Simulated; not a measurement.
# NbCrC3: a trial structure relaxed

Where does this trial cell of NbCrC3 go when cell and atoms are let free, and does the end survive a random kick?

Method: DFT PBE, scalar-relativistic, plane waves, PAW.

### Step 1. The structure to begin with

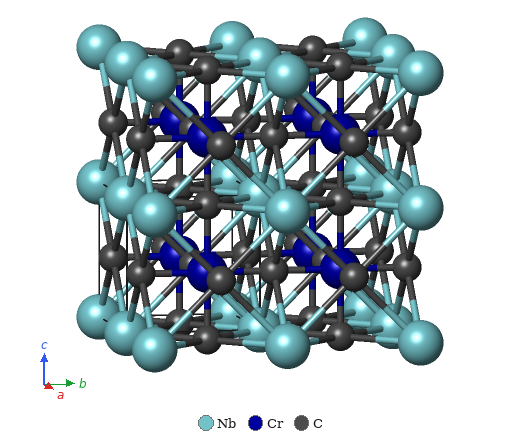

The starting structure, seen slightly off an axis (niobium teal, chromium blue, carbon dark grey). 2×2×2 cells are drawn. Atoms on the faces are drawn again on the opposite ones.

Structure file:

```xyz
5
Lattice="3.8540 0.0000 0.0000 0.0000 3.8540 0.0000 0.0000 0.0000 3.8540" Properties=species:S:1:pos:R:3 pbc="T T T"
Nb    0.0000    0.0000    0.0000
Cr    1.9270    1.9270    1.9270
C     0.0000    1.9270    1.9270
C     1.9270    0.0000    1.9270
C     1.9270    1.9270    0.0000
```

The cell is invented: species swapped into a database cell of CdCo3N (Pm-3m, No. 221), with Nb on the Cd sites, C on the Co sites and Cr on the N sites. Lengths come from tabulated atomic sizes and are only a guess.

### Step 2. Probe: one point on a coarse mesh

Input file input.yaml:

```yaml
crystal:
  lattice:
    - [3.85400379, 0.0, 0.0]
    - [0.0, 3.85400379, 0.0]
    - [0.0, 0.0, 3.85400379]
  atoms:
    - { symbol: Nb, position: [0.0, 0.0, 0.0] }
    - { symbol: Cr, position: [0.5, 0.5, 0.5], spin: 3.0 }
    - { symbol: C, position: [0.0, 0.5, 0.5] }
    - { symbol: C, position: [0.5, 0.0, 0.5] }
    - { symbol: C, position: [0.5, 0.5, 0.0] }
basis:
  ecutwfc: 420
kpoints:
  mp_grid: { grid: [4, 4, 4] }
hamiltonian:
  xc: pbe
scf:
  occupations: { method: gaussian, width: 0.1 }
  lower_state_search: "off"
output:
  forces: true
  stress: true
  eigenvalues: true
  populations: true
magnetization:
  spin_polarized: true
```

Command:

```console
$ dft run input.yaml --threads 1 --pin off --max-ram 2560MiB --backend cpu --events-out ev --progress --plain --runs-dir out
```

Log (excerpt; [...] marks lines left out):

```text
Warning: RAYON_NUM_THREADS=1 ignored (pool sized by the plan → 1); use --threads N
[...]
Pseudopotentials: kind: paw
Pseudopotential: Nb, paw, valence charge 13, recommended cutoff 420 eV (normal), Nb.paw
Pseudopotential: Cr, paw, valence charge 14, recommended cutoff 420 eV (normal), Cr.paw
Pseudopotential: C, paw, valence charge 4, recommended cutoff 420 eV (normal), C.paw
Functional definition: PBE
[...]
Crystal: 5 atoms, lattice volume = 57.245 Å³
Basis set: ecut = 420 eV, 1141 PW (Γ), exchange–correlation on 54×54×54 points (8 copies of the dense FFT grid, shifted against one another)
Bands: 26, of which v1, the nominal top of the filled ones, is band 20 counted from 1 (19 counted from 0)
Symmetry: 48 space group operations
Space group: Pm-3m (ITA 221), of the structure as read, at distance tolerance 3.9e-5 Å
[...]
WARN: the starting moments were not kept: the SCF closed with an absolute magnetisation of 1.6e-5 μB, where they sum to 3 μB in size (1 site). That is at most 0.1 of that sum. Measured as dr2_m measures the in/out step, that magnetisation stands 5.2e-11 eV from none, at or under the [...]
Entropy (-TS):   -0.026532 eV (-5.306 meV/atom)
Fermi energy:    13.329378 eV
[...]
--- Forces (eV/Å), atoms counted from 1 ---
  atom   1  Nb    -0.00000000     0.00000000     0.00000000
  atom   2  Cr     0.00000000     0.00000000     0.00000000
  atom   3  C      0.00000000     0.00000000    -0.00000000
  atom   4  C      0.00000000    -0.00000000    -0.00000000
  atom   5  C      0.00000000    -0.00000000     0.00000000
[...]
--- Stress (GPa, compression-positive) ---
      -18.901835       0.000000       0.000000
        0.000000     -18.901835      -0.000000
       -0.000000       0.000000     -18.901835
  P = ⅓ Tr σ = -18.9018 GPa (-189.018 kbar)
--- Band table (eV; the first three rows and the last of 20) ---
[... band rows left out ...]
[...]
--- Löwdin populations: 5 sites ---
  site symbol       q [e]    m [muB]
     0     Nb     12.0073     0.0000
     1     Cr     13.4311     0.0000
     2      C      4.4822    -0.0000
     3      C      4.4822    -0.0000
     4      C      4.4822    -0.0000
  spilling = 0.002948 (of n_electrons = 39.000000)
```

It took 1.4 s on 1 thread of AMD EPYC 9R45 (Zen 5), shared host; peak memory 0.38 GiB.

Per atom:

| atom | Löwdin electrons |
| --- | --- |
| Nb1 | 12.01 |
| Cr2 | 13.43 |
| C3 | 4.48 |
| C4 | 4.48 |
| C5 | 4.48 |

The probe gives pressure -18.9 GPa, largest force 0.00 eV/Å, gap on this mesh none (metal). A guess like this is first relaxed loosely on the coarse mesh.

### Step 3. Rough relaxation on the coarse mesh

input.yaml, as its differences from that of step 2:

```diff
@@ -27 +27,6 @@
   spin_polarized: true
+relax:
+  adjacent_minimum: "off"
+  f_tol: 0.04
+  max_steps: 70
+  cell: { stress_tol: 0.4 }
```

Command:

```console
$ dft run input.yaml --threads 1 --pin off --max-ram 2560MiB --backend cpu --events-out ev --progress --plain --runs-dir out
```

Log:

```text
Warning: RAYON_NUM_THREADS=1 ignored (pool sized by the plan → 1); use --threads N
Engine: dft, x86_64-unknown-linux-gnu
[... 5 set-up lines as earlier in the session ...]
  parameter kappa = 0.804
  parameter beta = 0.06672455060314922
  exchange = pbe_x(kappa = kappa, mu = beta*pi^2/3)
  correlation = pbe_c(beta = beta)
Crystal: 5 atoms, lattice volume = 57.245 Å³
Basis set: ecut = 420 eV, 1141 PW (Γ), exchange–correlation on 54×54×54 points (8 copies of the dense FFT grid, shifted against one another)
Bands: 26, of which v1, the nominal top of the filled ones, is band 20 counted from 1 (19 counted from 0)
[... 2 set-up lines as earlier in the session ...]
Magnetic group: BNS 221.92 (UNI 1594), of the structure as read, at distance tolerance 3.9e-5 Å
k-points: 10 of 64
Non-local potential: Nb, projectors of the file, l = 0: 3, l = 1: 2, l = 2: 2, l = 3: 1
Non-local potential: Cr, projectors of the file, l = 0: 3, l = 1: 2, l = 2: 3, l = 3: 1
Non-local potential: C, projectors of the file, l = 0: 2, l = 1: 2, l = 2: 1
PAW form: soft (Blöchl's): semilocal exchange-correlation on the pseudo side does not see the compensation charge
PAW one-centre angular grid: Nb, 590 points (default); XC on 64 Gauss nodes
PAW one-centre angular grid: Cr, 590 points (default); XC on 64 Gauss nodes
PAW one-centre angular grid: C, 110 points (default); XC on 64 Gauss nodes
Initial density: superposition of atomic densities (chi_scale 0.1, normalization cell, long waves kept (reshape's long-wave potential 0.00 eV rms))
Starting moments: Σ|m| = 3 μB on 1 of 5 sites
Initial wavefunctions: pseudopotential atomic-orbital guess
Functional: x = pbe(κ = 0.804, μ = 0.2195149727645171), c = pbe(β = 0.06672455060314922)
SCF iter   1: F=—  HF=-8686.839014 eV  |F-HF|=—  |Δ(HF+E_count)|=         —  Δρ=2.36e-1 (↑2.36e-1 ↓1.16e-1)  dr2=7.38e1  dr2_m=4.61e0  M=0.260 μB ∫|m|=0.588 μB  β_m=0.30  ethr=3.10e-3  ⟨swp⟩=4.2  Hψ=1794  notcnv=0
preconditioner: auto → Kerker (q_TF=auto, 2.559 Å⁻¹)  [metal: Δε(μ)=0.015 eV  Ē_g=8.445 eV  σ=0.100 eV  W_gap=0.08  n_scr=18 (ndim 8)  ℏωp=23.5 eV  f_vac=0.000  D(μ)=3.78/eV (n_scr^D=32)]
spin=Collinear: Kerker preconditioning applied to the charge; magnetization (m = ρ↑ − ρ↓) channel mixes plain (no charge-response kernel on spin).
SCF iter   2: F=—  HF=-8676.708553 eV  |F-HF|=—  |Δ(HF+E_count)|=    1.01e1  Δρ=1.02e-1 (↑4.31e-2 ↓1.02e-1)  dr2=1.90e1  dr2_m=8.70e-1  M=1.426 μB ∫|m|=1.741 μB  β_m=0.30  ethr=3.10e-3  ⟨swp⟩=3.5  Hψ=1347  notcnv=0  defer=32
SCF iter   3: F=—  HF=-8675.472875 eV  |F-HF|=—  |Δ(HF+E_count)|=    1.24e0  Δρ=1.08e-1 (↑1.08e-1 ↓4.96e-2)  dr2=5.43e0  dr2_m=2.63e0  M=0.320 μB ∫|m|=1.399 μB  β_m=0.30  ethr=3.10e-3  ⟨swp⟩=3.0  Hψ=1343  notcnv=0  defer=23
SCF iter   4: F=—  HF=-8674.860267 eV  |F-HF|=—  |Δ(HF+E_count)|=   6.13e-1  Δρ=6.52e-2 (↑4.95e-2 ↓6.52e-2)  dr2=1.02e0  dr2_m=1.49e0  M=0.761 μB ∫|m|=1.659 μB  β_m=0.30  ethr=3.10e-3  ⟨swp⟩=2.9  Hψ=1010  notcnv=0  defer=22
Mixer restart at iter 4: flushing history
spin-set hold released at iteration 4 (the charge has settled, or the pull on large starting moments outlasts its swing): the magnetisation degrees of freedom join the quasi-Newton model from the next iteration; the mixer history was flushed
SCF iter   5: F=—  HF=-8675.033356 eV  |F-HF|=—  |Δ(HF+E_count)|=   1.73e-1  Δρ=6.39e-2 (↑6.39e-2 ↓4.10e-2)  dr2=4.32e-1  dr2_m=1.38e0  M=0.422 μB ∫|m|=1.436 μB  β_m=0.65  ethr=2.60e-3  ⟨swp⟩=2.2  Hψ=770  notcnv=0  defer=13
SCF iter   6: F=—  HF=-8675.446075 eV  |F-HF|=—  |Δ(HF+E_count)|=   4.13e-1  Δρ=4.89e-2 (↑9.62e-3 ↓4.89e-2)  dr2=1.77e0  dr2_m=3.50e-1  M=0.379 μB ∫|m|=1.196 μB  β_m=0.82  ethr=1.11e-3  ⟨swp⟩=2.7  Hψ=1102  notcnv=0  defer=16
SCF iter   7: F=—  HF=-8675.923997 eV  |F-HF|=—  |Δ(HF+E_count)|=   4.78e-1  Δρ=3.60e-2 (↑3.60e-2 ↓2.94e-2)  dr2=5.03e0  dr2_m=3.62e-2  M=-0.004 μB ∫|m|=0.586 μB  β_m=0.60  ethr=1.11e-3  ⟨swp⟩=3.3  Hψ=1132  notcnv=0  defer=15
SCF iter   8: F=—  HF=-8675.540765 eV  |F-HF|=—  |Δ(HF+E_count)|=   3.83e-1  Δρ=5.66e-3 (↑5.66e-3 ↓4.39e-3)  dr2=3.84e-2  dr2_m=5.53e-3  M=-0.152 μB ∫|m|=0.481 μB  β_m=0.78  ethr=1.11e-3  ⟨swp⟩=3.0  Hψ=994  notcnv=0  defer=18
SCF iter   9: F=—  HF=-8675.545151 eV  |F-HF|=—  |Δ(HF+E_count)|=   4.39e-3  Δρ=3.40e-3 (↑3.40e-3 ↓2.02e-3)  dr2=3.61e-3  dr2_m=3.54e-3  M=-0.089 μB ∫|m|=0.373 μB  β_m=0.89  ethr=9.86e-5  ⟨swp⟩=1.7  Hψ=657  notcnv=0  defer=16
SCF iter  10: F=—  HF=-8675.549096 eV  |F-HF|=—  |Δ(HF+E_count)|=   3.94e-3  Δρ=1.47e-3 (↑1.47e-3 ↓1.38e-3)  dr2=2.19e-3  dr2_m=8.02e-4  M=-0.054 μB ∫|m|=0.222 μB  β_m=0.95  ethr=9.25e-6  ⟨swp⟩=2.1  Hψ=735  notcnv=0  defer=16
SCF iter  11: F=—  HF=-8675.550918 eV  |F-HF|=—  |Δ(HF+E_count)|=   1.82e-3  Δρ=6.88e-4 (↑4.86e-4 ↓6.88e-4)  dr2=7.09e-4  dr2_m=5.94e-5  M=0.006 μB ∫|m|=0.072 μB  β_m=0.97  ethr=5.62e-6  ⟨swp⟩=2.0  Hψ=769  notcnv=0  defer=16
SCF iter  12: F=—  HF=-8675.551013 eV  |F-HF|=—  |Δ(HF+E_count)|=   9.53e-5  Δρ=2.01e-4 (↑2.01e-4 ↓9.85e-5)  dr2=3.16e-5  dr2_m=8.20e-6  M=0.018 μB ∫|m|=0.032 μB  β_m=0.99  ethr=1.82e-6  ⟨swp⟩=2.0  Hψ=699  notcnv=0  defer=16
SCF iter  13: F=—  HF=-8675.551720 eV  |F-HF|=—  |Δ(HF+E_count)|=   7.07e-4  Δρ=8.89e-5 (↑8.89e-5 ↓7.18e-5)  dr2=1.16e-5  dr2_m=8.42e-7  M=0.021 μB ∫|m|=0.023 μB  β_m=0.99  ethr=8.11e-8  ⟨swp⟩=2.0  Hψ=809  notcnv=0  defer=16
SCF iter  14: F=—  HF=-8675.551720 eV  |F-HF|=—  |Δ(HF+E_count)|=   5.96e-7  Δρ=5.64e-5 (↑5.57e-5 ↓5.64e-5)  dr2=5.90e-6  dr2_m=7.93e-7  M=0.021 μB ∫|m|=0.021 μB  β_m=1.00  ethr=2.98e-8  ⟨swp⟩=2.0  Hψ=665  notcnv=0  defer=16
SCF iter  15: F=—  HF=-8675.551721 eV  |F-HF|=—  |Δ(HF+E_count)|=   1.12e-6  Δρ=3.83e-5 (↑3.83e-5 ↓3.22e-5)  dr2=8.83e-7  dr2_m=5.14e-7  M=0.018 μB ∫|m|=0.018 μB  β_m=1.00  ethr=1.51e-8  ⟨swp⟩=1.6  Hψ=550  notcnv=0  defer=16
SCF iter  16: F=—  HF=-8675.551725 eV  |F-HF|=—  |Δ(HF+E_count)|=   3.92e-6  Δρ=4.36e-5 (↑4.36e-5 ↓2.87e-5)  dr2=2.96e-6  dr2_m=1.37e-7  M=0.009 μB ∫|m|=0.009 μB  β_m=0.91  ethr=2.26e-9  ⟨swp⟩=2.8  Hψ=915  notcnv=0  defer=16
SCF iter  17: F=—  HF=-8675.551726 eV  |F-HF|=—  |Δ(HF+E_count)|=   8.80e-7  Δρ=1.36e-5 (↑1.36e-5 ↓1.26e-5)  dr2=3.99e-7  dr2_m=1.89e-8  M=0.003 μB ∫|m|=0.003 μB  β_m=0.96  ethr=2.26e-9  ⟨swp⟩=2.5  Hψ=906  notcnv=0  defer=16
iter 18 did not close the SCF: its close was put off for a magnetic moment that had not settled (scf_convergence_deferred on its scf_iter line)
SCF iter  18: F=-8675.551726 eV  HF=-8675.551726 eV  |F-HF|=8.80e-10  |Δ(HF+E_count)|=   1.21e-7  Δρ=1.34e-6 (↑1.34e-6 ↓1.26e-6)  dr2=7.39e-10  dr2_m=6.83e-10  M=0.000 μB ∫|m|=0.000 μB  β_m=0.98  ethr=2.56e-10  ⟨swp⟩=5.8  Hψ=2270  notcnv=0
iter 19 did not close the SCF: its close was put off for a magnetic moment that had not settled (scf_convergence_deferred on its scf_iter line)
SCF iter  19: F=-8675.551726 eV  HF=-8675.551726 eV  |F-HF|=1.97e-9  |Δ(HF+E_count)|=   2.60e-9  Δρ=1.04e-6 (↑1.04e-6 ↓1.04e-6)  dr2=2.27e-9  dr2_m=7.65e-11  M=0.000 μB ∫|m|=0.000 μB  β_m=0.98  ethr=1.89e-12  ⟨swp⟩=1.0  Hψ=1510  notcnv=0
SCF iter  20: F=-8675.551726 eV  HF=-8675.551726 eV  |F-HF|=7.28e-12  |Δ(HF+E_count)|=  6.73e-11  Δρ=1.07e-7 (↑1.07e-7 ↓8.41e-8)  dr2=4.63e-12  dr2_m=3.60e-12  M=0.000 μB ∫|m|=0.000 μB  ethr=1.89e-12  ⟨swp⟩=1.0  Hψ=1388  notcnv=0
WARN: the starting moments were not kept: the SCF closed with an absolute magnetisation of 1.6e-5 μB, where they sum to 3 μB in size (1 site). That is at most 0.1 of that sum. Measured as dr2_m measures the in/out step, that magnetisation stands 5.2e-11 eV from none, at or under the dr2_threshold of 1.0e-7 eV: it is no larger than a step whose dr2_m would equal this threshold. The system may hold no moment; this SCF shows only that its start led to no more than that. To try another start: raise the starting moments (crystal.atoms[].spin, magnetization.per_species, magnetization.initial_magnetization, or on a non-collinear deck that types none of these the spinor_matrix: blocks that start its atoms; where the total moment is fixed, keep their sum and leave initial_magnetization as it is; typed ones take the place of any that the run laid by itself, positive ones on a crystal's lanthanoids without a Hubbard term where scf.initial_density.shell_occupations: [] is typed) or, if the notice of its spin-set hold's release reads "site moments contracting" or "site moments show no strong build", lengthen the hold (scf.mixing.spin_hold: { on: { confirm: 4 } }). Each may lead to a state that holds a moment. A second SCF, from the converged charge density, with the starting moments and any scf.initial_density.shell_occupations laid on it anew, would have followed, and was not run: the deck does not ask for one (magnetization.retry_lost_moments is false, the default). To let it run, set magnetization.retry_lost_moments: true and run the deck again, where that key's refused combinations let it; where memory then withholds it, that run's warning says so.
SCF 1 converged in 20 iterations: F = -8675.551726 eV  dr2 = 4.63e-12
relax step   1: F+E_penalty+E_count = -8675.55172627 eV  Δ(F+E_penalty+E_count) = +0.000e0 eV  max|allowed force component| = 1.203e-28 eV/Å  Δτ_max = 0.0000 Å  P = -18.902 GPa  Ω = 57.245 Å³  (20 SCF iters, dr2 threshold 1.00e-7 eV, accepted)
[... 29 lines left out ...]
relax step   2: F+E_penalty+E_count = -8675.91641640 eV  Δ(F+E_penalty+E_count) = -3.647e-1 eV  max|allowed force component| = 8.493e-30 eV/Å  Δτ_max = 0.0000 Å  P = -4.704 GPa  Ω = 52.624 Å³  energy of the carried Pulay correction = +8.906e-3 eV  (12 SCF iters, dr2 threshold 5.00e-7 eV, accepted)
[... 18 lines left out ...]
relax step   3: F+E_penalty+E_count = -8675.93565676 eV  Δ(F+E_penalty+E_count) = -1.924e-2 eV  max|allowed force component| = 1.728e-29 eV/Å  Δτ_max = 0.0000 Å  P = +0.995 GPa  Ω = 51.254 Å³  energy of the carried Pulay correction = +1.169e-2 eV  (10 SCF iters, dr2 threshold 5.00e-7 eV, accepted)
[... 18 lines left out ...]
relax step   4: F+E_penalty+E_count = -8675.93587112 eV  Δ(F+E_penalty+E_count) = -2.144e-4 eV  max|allowed force component| = 2.840e-29 eV/Å  Δτ_max = 0.0000 Å  P = -0.039 GPa  Ω = 51.488 Å³  energy of the carried Pulay correction = +1.121e-2 eV  (9 SCF iters, dr2 threshold 5.00e-7 eV, accepted)
[... 14 lines left out ...]
relax step   5: F+E_penalty+E_count = -8675.92847805 eV  Δ(F+E_penalty+E_count) = +7.393e-3 eV  max|allowed force component| = 8.141e-29 eV/Å  Δτ_max = 0.0000 Å  P = -0.207 GPa  Ω = 51.488 Å³  stress off target by 2.07e-1 GPa  SCF on the basis re-selected at this cell (its energy is not comparable with the rows above)  (7 SCF iters)
basis re-selected at this cell: Δ(F+E_penalty+E_count) = +7.393e-3 eV, ΔP = -0.168 GPa vs the last step (what re-selecting the basis moved, of the pressure what is left beyond the Pulay correction that the steps carried, after the strain that the cell walked since its last selection, with what the two solves' SCF thresholds leave and, on support functions, any second-order correction that the steps lacked; it is no measure of the basis error at this ecutwfc). The dense FFT grid was sized anew with the basis: this SCF ran on 25×25×25 points, the steps before it on 27×27×27, so part of this shift can come from that change (see relax.cell in the input reference). This SCF's stress stands 2.07e-1 GPa from its target on what of the cell is left free (relax.cell.stress_tol is 4.00e-1 GPa) and its largest allowed force component is 8.14e-29 eV/Å (relax.f_tol is 4.00e-2 eV/Å): within both
SCF converged after 7 iterations
Magnetization: 0.0000 μB (19.5000 up, 19.5000 down)
Absolute magnetization: 0.0000 μB (∫|ρ↑−ρ↓|, with the PAW one-centre terms)
Spin contamination: 0.0000 ħ² per cell (⟨S²⟩ above its minimum at these occupations)
Per-site moments (μB) at R_I (Å): [(-7.219813954149819e-7, 1.0851215410055242), (-6.943046741403226e-7, 0.7672968000566025), (4.728562538612102e-7, 0.7672968000566025), (4.7285625357688584e-7, 0.7672968000566025), (4.7285625389019015e-7, 0.7672968000566025)]
Free energy (F): -8675.928478 eV
Harris-Foulkes:  -8675.928478 eV  (|F-HF|=5.46e-12)
Internal energy: -8675.913450 eV  (E = F + TS)
E sigma→0 (E₀):  -8675.920964 eV
Entropy (-TS):   -0.015028 eV (-3.006 meV/atom)
Fermi energy:    15.277689 eV
--- Per-component energies (eV) ---
  E_band       = -244.785010
  E_kinetic    = 988.989614
  E_local      = -2556.094810  (includes V_loc(G=0)·N_el)
  E_nonlocal   = 280.065263
  E_hartree    = 984.894896
  E_xc         = -456.504874
  E_vxc        = -566.117091  (∫ρ·V_xc dr)
  E_paw        = -4562.175790  (= ΣΔE_a)
  E_vpaw       = -361.418060  (= ΣTr[D̂ρ^β])
  E_aug_tail   = 0.000330  (compensation charges beyond the density's cutoff)
  E_ewald      = -3355.088080
  E_smearing   = -0.015028  (= −TS)
  E_closure    = -0.000000  (closes the sum)
  Σ components = -8675.928478   (vs F -8675.928478, Δ=0.00e0)
--- Forces (eV/Å), atoms counted from 1 ---
  atom   1  Nb     0.00000000     0.00000000    -0.00000000
  atom   2  Cr    -0.00000000     0.00000000    -0.00000000
  atom   3  C     -0.00000000     0.00000000     0.00000000
  atom   4  C      0.00000000    -0.00000000    -0.00000000
  atom   5  C     -0.00000000    -0.00000000     0.00000000
  max |Σ_I F_I| component: 9.78e-29 eV/Å
--- Stress (GPa, compression-positive) ---
       -0.207010      -0.000000      -0.000000
       -0.000000      -0.207010      -0.000000
       -0.000000      -0.000000      -0.207010
  P = ⅓ Tr σ = -0.2070 GPa (-2.070 kbar)
--- Band table (eV; the first three rows and the last of 20) ---
  k-point 0 ↑: bands = ["-57.0324", "-41.2377", "-28.4791", "-28.4791", "-28.4791", "-17.1831", "-17.1831", "-17.1831", "1.0544", "5.0434", "5.0434", "11.1191", "11.1191", "11.1191", "13.4622", "13.4622", "13.4622", "14.2352", "14.2352", "15.1372", "15.1372", "15.1372", "16.0394", "16.0394", "16.0394", "17.3257"]
[... 3 lines left out ...]
--- Relaxed structure (4 steps of the walk, 4 accepted, 1 SCFs on fresh bases) ---
  F+E_penalty+E_count = -8675.92847805 eV   max|allowed force component| = 8.141e-29 eV/Å   (the final SCF, on the basis selected at the relaxed cell)
  cell:  # Å, volume = 51.4883 Å³
    - [3.7202269093653455, -3.2098832406453924e-35, 1.2839532962581572e-34]
    - [-6.7407548053553255e-34, 3.7202269093653455, 0.0]
    - [-1.2839532962581574e-34, 0.0, 3.7202269093653455]
  atoms:
    - { symbol: Nb, position: [-4.9439149400708034e-33, 3.7312565585441537e-34, 1.998887442077536e-35] }
    - { symbol: Cr, position: [0.49999999999999994, 0.49999999999999994, 0.49999999999999994] }
    - { symbol: C, position: [1.5524692466799638e-33, 0.49999999999999994, 0.49999999999999994] }
    - { symbol: C, position: [0.49999999999999994, -1.9322578606746543e-34, 0.49999999999999994] }
    - { symbol: C, position: [0.49999999999999994, 0.49999999999999994, -4.6640706981805134e-35] }
--- Löwdin populations: 5 sites ---
  site symbol       q [e]    m [muB]
     0     Nb     12.0291    -0.0000
     1     Cr     13.4707    -0.0000
     2      C      4.4613     0.0000
     3      C      4.4613     0.0000
     4      C      4.4613     0.0000
  spilling = 0.002983 (of n_electrons = 39.000000)
```

Run time: 4.6 s. Hardware: 1 thread of AMD EPYC 9R45 (Zen 5), shared host; peak memory 0.4 GiB.

Step by step:

```
step  E - E(step 1) (eV/cell)  largest force component (eV/Å)  pressure (GPa)  volume (Å³)
   1                   0.0000                          0.0000          -18.90        57.24
   2                  -0.3647                          0.0000           -4.70        52.62
   3                  -0.3839                          0.0000            1.00        51.25
   4                  -0.3841                          0.0000           -0.04        51.49
   5                  -0.3768                          0.0000           -0.21        51.49
```

Step 1 is the start. Step 5 repeats the geometry before it on a plane-wave basis chosen anew for that cell, so its energy need not be comparable with the rows above.

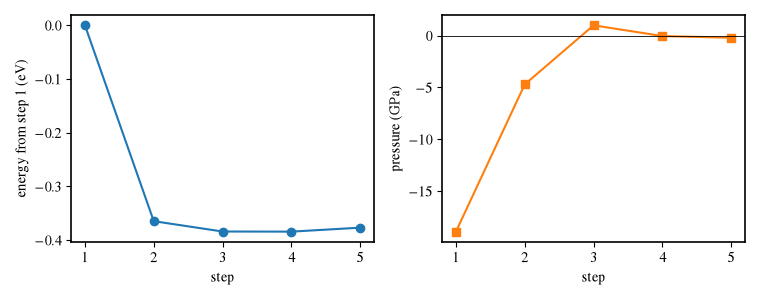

Energy and pressure along the relaxation.

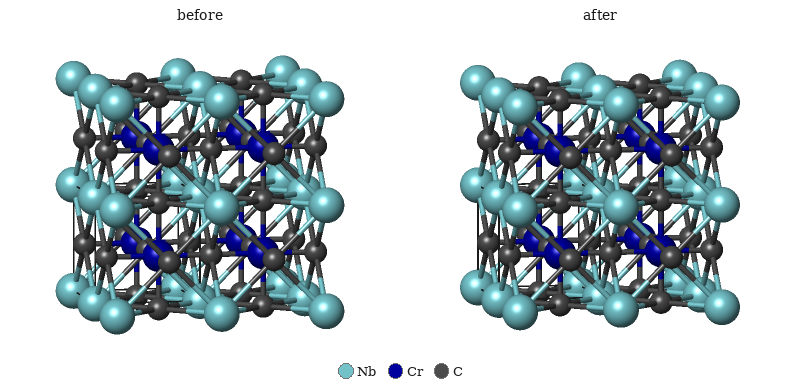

The structure before (left) and after (right) the relaxation, drawn at the same scale.

|  | before | after | change |
| --- | --- | --- | --- |
| a (Å) | 3.854 | 3.720 | -3.5 % |
| b (Å) | 3.854 | 3.720 | -3.5 % |
| c (Å) | 3.854 | 3.720 | -3.5 % |
| volume (Å³/atom) | 11.45 | 10.30 | -10.1 % |
| shortest distance (Å) | 1.927 | 1.860 | -3.5 % |
| space group (0.01 Å) | Pm-3m | Pm-3m | same |

The run keeps the 48 symmetry operations of the start, so it could not have lowered the symmetry.

By site:

| atom | Löwdin electrons |
| --- | --- |
| Nb1 | 12.03 |
| Cr2 | 13.47 |
| C3 | 4.46 |
| C4 | 4.46 |
| C5 | 4.46 |

(Part 1 of 4 ends here.)
